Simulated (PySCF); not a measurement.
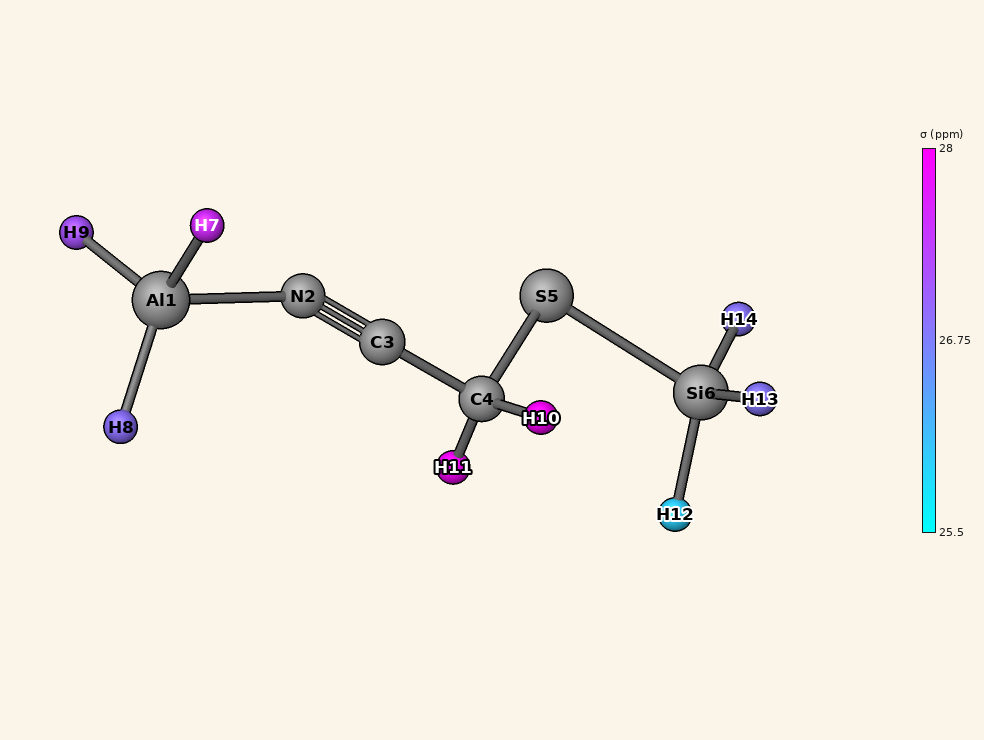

Atoms are coloured by their isotropic NMR shieldings (H only, the others grey). Geometry: a distorted geometry made from a computed GFN2-xTB structure, not a minimum. Method: GIAO PBE0/pcSseg-1 NMR shielding, non-relativistic, gas phase (PySCF 2.14.0).

Which H atom is the most shielded (lowest chemical shift)?

Answer. H10 (27.98 ppm).

Which H atom is the least shielded (highest chemical shift)?

Answer. H12 (25.94 ppm).

How wide is the range of H shifts?

Answer. 2.04 ppm.

List the isotropic NMR shieldings of the H atoms.

```
atom  σ (ppm)
  H7    27.58
  H8    26.89
  H9    27.16
 H10    27.98
 H11    27.97
 H12    25.94
 H13    26.82
 H14    26.84
```

The PBE0/pcSseg-1 NMR shielding run behind this (14 atoms in its input) needed 21 s (wall time) on one thread of Arm Neoverse V1, with a peak memory of 0.76 GiB. The host was shared with other jobs, which can slow a run.
